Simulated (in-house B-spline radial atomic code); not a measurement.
System: Rn⁶⁺ in [Xe] 4f14 5d10 6s2. All runs are linear response, scalar-relativistic (spin-free X2C), without spin-orbit coupling, computed with an in-house B-spline radial code. Wanted, and plotted below: the lowest ¹P (full response) and ³P (Tamm-Dancoff) excitations, 6s→6p, by B3LYP, BP86, CAM-B3LYP, LC-wPBE, PBEsol and exchange-only LDA.

The ¹P energy runs from 20.5 eV (LC-wPBE) to 21.0 eV (PBEsol), the ³P energy from 16.9 eV (LC-wPBE) to 17.5 eV (BP86). The gap between the two (full singlet less Tamm-Dancoff triplet) is smallest for BP86 (3.51 eV) and largest for exchange-only LDA (3.90 eV).

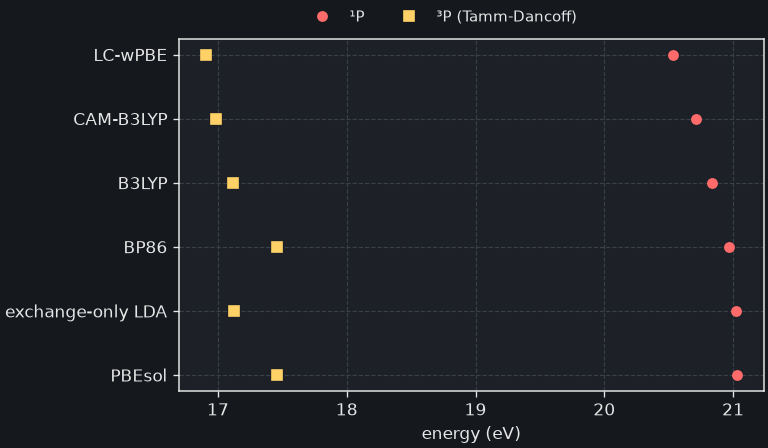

Run times: 6 timed runs behind this needed 4.2 to 8 s of wall time each (median 5.5 s), on one thread of Arm Neoverse N1. The hosts were shared with other jobs.
